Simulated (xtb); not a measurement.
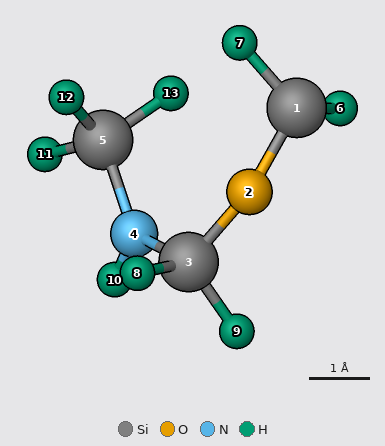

Fig. 1: The structure as given in the input (ball-and-stick view, seen at an oblique angle; atoms are numbered from 1 in the order of the input). Bond lengths as drawn: H–N 1.01 Å, H–Si 1.46 to 1.47 Å, N–Si 1.73 Å and O–Si 1.61 to 1.62 Å.

# Run report: Si3NH8O, frequency calculation (part 1 of 2)

- system: Si3NH8O, multiplicity 2
- method: GFN2-xTB (xtb 6.7.1 later snapshot)

The geometry was optimised with GFN2-xTB.

Input file (mol.coord):
```
$coord
     -3.312330848505      0.692452343847      3.381230263009  si
     -1.872548514153     -1.684898709978      2.085993079929  o
      0.288523384708     -3.034427724618      0.411109918412  si
      2.069590257168     -0.796443972485     -1.174918320725  n
      1.210275096517      2.139736890914     -2.321018318049  si
     -1.527938058066      2.113904334790      4.924853047910  h
     -4.579448906851      2.126244246384      1.400929565230  h
     -1.109855050254     -4.655472588844     -1.333107294617  h
      1.964729354512     -4.362149299780      2.154968083478  h
      3.835501526108     -1.357106816400     -1.595495767022  h
      3.297477601166      2.921233129753     -3.961546258620  h
     -1.160291840520      1.954241374520     -3.738369603302  h
      0.896297100910      3.942743483680     -0.234571703850  h
$end
```

File .CHRG:
```
0
```

File .UHF:
```
1
```

File input.inp:
```
$symmetry
   desy=0.0001
$end
```

Run on 1 thread of Arm Neoverse V2, 24 GiB of memory available, shared host.

Launch command:
```bash
xtb mol.coord --gfn 2 --hess -I input.inp > mol.out 2> xtb.err
```

Output:
```
* xtb version 6.7.1
   ID    Z sym.   atoms
    1   14 si     1, 3, 5
    2    8 o      2
    3    7 n      4
    4    1 h      6-13

           -------------------------------------------------
          |                Calculation Setup                |
           -------------------------------------------------

          program call               : xtb mol.coord --gfn 2 --hess -I input.inp
          coordinate file            : mol.coord
          omp threads                :                     1

           -------------------------------------------------
          |                 G F N 2 - x T B                 |
           -------------------------------------------------

      * Hamiltonian:
        H0-scaling (s, p, d)           1.850000    2.230000    2.230000
        zeta-weighting                 0.500000
      * Dispersion:
        s8                             2.700000
        a1                             0.520000
        a2                             5.000000
        s9                             5.000000
      * Repulsion:
        kExp                           1.500000    1.000000
        rExp                           1.000000
      * Coulomb:
        alpha                          2.000000
        third order                    shell-resolved
        anisotropic                    true
        a3                             3.000000
        a5                             4.000000
        cn-shift                       1.200000
        cn-exp                         4.000000
        max-rad                        5.000000

          ...................................................
          :                      SETUP                      :
          :.................................................:
          :  # basis functions                  46          :
          :  # atomic orbitals                  43          :
          :  # shells                           21          :
          :  # electrons                        31          :
          :  max. iterations                   250          :
          :  Hamiltonian                  GFN2-xTB          :
          :  restarted?                      false          :
          :  GBSA solvation                  false          :
          :  PC potential                    false          :
          :  electronic temp.          300.0000000     K    :
          :  accuracy                    1.0000000          :
          :  -> integral cutoff          0.2500000E+02      :
          :  -> integral neglect         0.1000000E-07      :
          :  -> SCF convergence          0.1000000E-05 Eh   :
          :  -> wf. convergence          0.1000000E-03 e    :
          :  Broyden damping             0.4000000          :
          :  net charge                          0          :
          :  unpaired electrons                  1          :
          ...................................................

 iter      E             dE          RMSdq      gap      omega  full diag
   1    -16.3947948 -0.163948E+02  0.696E+00    2.67       0.0  T
   2    -16.4921652 -0.973704E-01  0.401E+00    2.15       1.0  T
   3    -16.4963594 -0.419419E-02  0.216E+00    2.46       1.0  T
   4    -16.4966244 -0.264975E-03  0.898E-01    2.34       1.0  T
   5    -16.4973224 -0.698011E-03  0.328E-01    2.49       1.0  T
   6    -16.4977217 -0.399349E-03  0.170E-01    2.43       1.0  T
   7    -16.4977551 -0.333572E-04  0.613E-02    2.44       1.0  T
   8    -16.4977562 -0.111013E-05  0.250E-02    2.44       1.1  T
   9    -16.4977543  0.190355E-05  0.242E-02    2.44       1.1  T
  10    -16.4977569 -0.260298E-05  0.759E-03    2.44       3.7  T
  11    -16.4977570 -0.136213E-06  0.200E-03    2.44      13.9  T
  12    -16.4977570 -0.264351E-08  0.101E-03    2.44      27.4  T
  13    -16.4977570 -0.124906E-08  0.267E-04    2.44     103.7  T
  14    -16.4977570 -0.206398E-09  0.132E-04    2.44     209.9  T

   *** convergence criteria satisfied after 14 iterations ***

         #    Occupation            Energy/Eh            Energy/eV
      -------------------------------------------------------------
         1        2.0000           -0.7616900             -20.7266
       ...           ...                  ...                  ...
        10        2.0000           -0.4323888             -11.7659
        11        2.0000           -0.4289519             -11.6724
        12        2.0000           -0.4226171             -11.5000
        13        2.0000           -0.4151520             -11.2969
        14        2.0000           -0.4071896             -11.0802
        15        2.0000           -0.3762465             -10.2382
        16        1.0000           -0.2749581              -7.4820 (HOMO)
        17                         -0.1852775              -5.0417 (LUMO)
        18                         -0.1756708              -4.7802
        19                         -0.1662499              -4.5239
        20                         -0.1603798              -4.3642
        21                         -0.1496303              -4.0716
       ...                                ...                  ...
        43                          0.9146754              24.8896
      -------------------------------------------------------------
                  HL-Gap            0.0896807 Eh            2.4403 eV
             Fermi-level           -0.2778600 Eh           -7.5610 eV

 SCC (total)                   0 d,  0 h,  0 min,  0.008 sec
 SCC setup                      ...        0 min,  0.000 sec (  0.825%)
 Dispersion                     ...        0 min,  0.000 sec (  0.459%)
 classical contributions        ...        0 min,  0.000 sec (  0.094%)
 integral evaluation            ...        0 min,  0.001 sec ( 12.864%)
 iterations                     ...        0 min,  0.005 sec ( 60.462%)
 molecular gradient             ...        0 min,  0.002 sec ( 23.708%)
 printout                       ...        0 min,  0.000 sec (  1.447%)

         :::::::::::::::::::::::::::::::::::::::::::::::::::::
         ::                     SUMMARY                     ::
         :::::::::::::::::::::::::::::::::::::::::::::::::::::
         :: total energy             -16.353841101531 Eh    ::
         :: gradient norm              0.000065429211 Eh/a0 ::
         :: HOMO-LUMO gap              2.440334745218 eV    ::
         ::.................................................::
         :: SCC energy               -16.497728357864 Eh    ::
         :: -> isotropic ES            0.068115382599 Eh    ::
         :: -> anisotropic ES         -0.000243555268 Eh    ::
         :: -> anisotropic XC          0.002477804452 Eh    ::
         :: -> dispersion             -0.011313453363 Eh    ::
         :: repulsion energy           0.143887256333 Eh    ::
         :: add. restraining           0.000000000000 Eh    ::
         :: total charge              -0.000000000000 e     ::
         :::::::::::::::::::::::::::::::::::::::::::::::::::::

           -------------------------------------------------
          |                Numerical Hessian                |
           -------------------------------------------------
step length          :   0.00500
SCC accuracy         :   0.30000
Hessian scale factor :   1.00000
frozen atoms in %    :   0.00000    0
RMS gradient         :   0.00007
estimated CPU  time      0.01 min

writing file <hessian>, containing the non-mass-weighted Hessian matrix in atomic units (Eₕ/Bohr²).

 projected vibrational frequencies (cm⁻¹)
eigval :       -0.00    -0.00    -0.00     0.00     0.00     0.00
eigval :       44.06    56.52    75.61    90.36   108.41   147.55
eigval :      225.48   293.30   536.17   557.21   570.14   582.52
eigval :      590.02   601.28   640.36   682.48   715.19   764.39
eigval :      781.34   792.95   804.09   837.44   995.64  1093.13
eigval :     1201.64  2199.58  2236.03  2243.82  2254.16  2279.44
eigval :     2282.88  2285.72  3498.13
           -------------------------------------------------
          |                Property Printout                |
           -------------------------------------------------

    * Orbital Energies and Occupations

         #    Occupation            Energy/Eh            Energy/eV
      -------------------------------------------------------------
         1        2.0000           -0.7616894             -20.7266
       ...           ...                  ...                  ...
         4        2.0000           -0.5858030             -15.9405
         5        2.0000           -0.5472441             -14.8913
         6        2.0000           -0.4842971             -13.1784
         7        2.0000           -0.4814542             -13.1010
         8        2.0000           -0.4799613             -13.0604
         9        2.0000           -0.4613533             -12.5541
        10        2.0000           -0.4323886             -11.7659
        11        2.0000           -0.4289517             -11.6724
        12        2.0000           -0.4226169             -11.5000
        13        2.0000           -0.4151518             -11.2969
        14        2.0000           -0.4071895             -11.0802
        15        2.0000           -0.3762465             -10.2382
        16        1.0000           -0.2749581              -7.4820 (HOMO)
        17                         -0.1852768              -5.0416 (LUMO)
        18                         -0.1756702              -4.7802
        19                         -0.1662493              -4.5239
        20                         -0.1603792              -4.3641
        21                         -0.1496299              -4.0716
        22                         -0.1444033              -3.9294
        23                         -0.1216281              -3.3097
        24                         -0.1107423              -3.0135
        25                         -0.1013595              -2.7581
        26                         -0.0603470              -1.6421
        27                         -0.0447338              -1.2173
       ...                                ...                  ...
        43                          0.9146760              24.8896
      -------------------------------------------------------------
                  HL-Gap            0.0896813 Eh            2.4404 eV
             Fermi-level           -0.2778599 Eh           -7.5610 eV

     #   Z          covCN         q      C6AA      α(0)
     1  14          2.677     0.408   179.125    29.393
     2   8          1.540    -0.456    22.049     6.334
     3  14          3.579     0.556    97.059    18.942
     4   7          2.500    -0.453    31.941     8.393
     5  14          3.656     0.492    97.665    18.945
     6   1          0.920    -0.075     4.769     3.415
     7   1          0.920    -0.076     4.805     3.428
     8   1          0.919    -0.098     5.488     3.664
     9   1          0.919    -0.104     5.719     3.740
    10   1          0.862     0.141     1.460     1.893
    11   1          0.918    -0.116     6.179     3.888
    12   1          0.918    -0.108     5.871     3.790
    13   1          0.917    -0.110     5.930     3.809

 Mol. C6AA /au·bohr⁶  :       3649.562002
 Mol. C8AA /au·bohr⁸  :     148393.749406
 Mol. α(0) /au        :        109.632600

Wiberg/Mayer (AO) data.
largest (>0.10) Wiberg bond orders for each atom

 ---------------------------------------------------------------------------
     #   Z sym  total        # sym  WBO       # sym  WBO       # sym  WBO
```
